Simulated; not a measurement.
# C2H2F2OZr: what the fields show

The calculation's input:

```
crystal:
  periodic: [false, false, false]
  atoms:
    - {symbol: C, position_ang: [2.326371, -1.007494, -0.425451]}
    - {symbol: C, position_ang: [1.306576, -0.414685, -0.090785]}
    - {symbol: F, position_ang: [-0.560988, 2.338979, -0.406042]}
    - {symbol: F, position_ang: [-0.421816, 0.994190, 2.398644]}
    - {symbol: O, position_ang: [-1.997582, -0.381435, 0.088933]}
    - {symbol: Zr, position_ang: [-0.490328, 0.681129, 0.523738]}
    - {symbol: H, position_ang: [3.222777, -1.527595, -0.719141]}
    - {symbol: H, position_ang: [-2.798701, -0.867903, -0.104772]}
basis:
  gaussian:
    orbitals: def2-TZVPD
hamiltonian:
  xc: {name: PBE0}
output: {forces: true, orbitals: {seedname: orbitals}}
```

Run with:

```sh
dft run input.yaml --threads 2 --pin off --max-ram 4350MiB --events-out events.jsonl --progress --plain --runs-dir runs
```

Geometry: PBE0-D3(BJ)/def2-SVP; core potentials replace the inner electrons of Zr.

Method: isolated molecule in a Gaussian basis; Kohn-Sham density functional theory, functional PBE0.

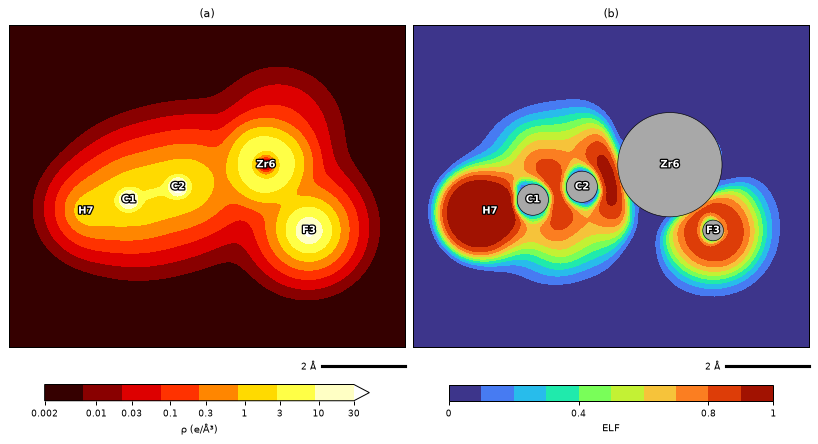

Figure 1. (a) electron density; (b) electron localisation function on the plane of atoms C2, Zr6 and F3. Grey discs cover the atomic cores in the ELF map.

What does the map show?

- Atoms in the plane: C, F, Zr and H.
- C–C (1.23 Å): ρ at the midpoint is about 2.8 e/Å³; the ELF peaks at about 0.85 between the atoms (a multiple bond).
- Zr–F (1.90 Å): the density is about 0.97 e/Å³ at the midpoint; the ELF peaks at about 0.85 in the valence shell of F, 0.5 Å from its nucleus, and drops to about 0.25 between the two atoms.
- C–Zr (2.19 Å): the density is about 0.66 e/Å³ at the midpoint; the ELF peaks at about 0.95 in the valence shell of C, 0.7 Å from its nucleus, and is about 0.35 at the midpoint.
- C–H (1.08 Å): the density is about 2.1 e/Å³ at the midpoint; the ELF climbs to about 1 towards the hydrogen, as it does in any bond to H: an ordinary covalent bond to hydrogen.

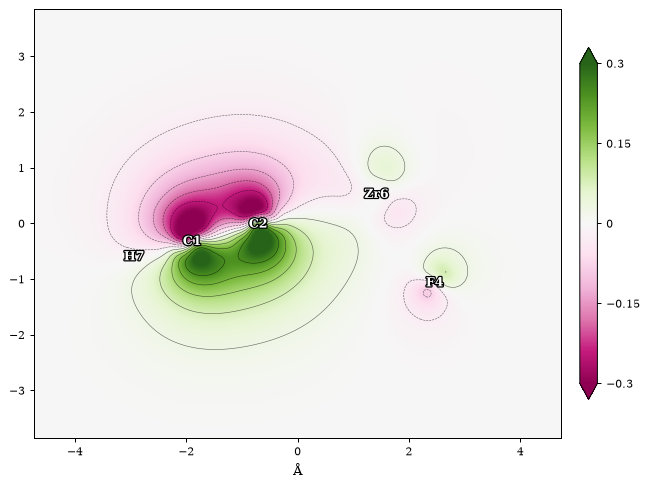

Figure 2. The HOMO on the plane of atoms C2, Zr6 and F4 (values in Å⁻³ᐟ²; the overall sign is arbitrary).

Describe this orbital and give its energy.

It lies mainly on C1 (about 45 %) and C2 (about 45 %); π-bonding across C1–C2. Its energy is −8.28 eV.

Time and hardware: the run behind this (8 atoms in its input) took 5.7 s of wall time on 2 threads of Intel Xeon 6975P-C (Granite Rapids). The host was shared with other jobs. The program was a development build.
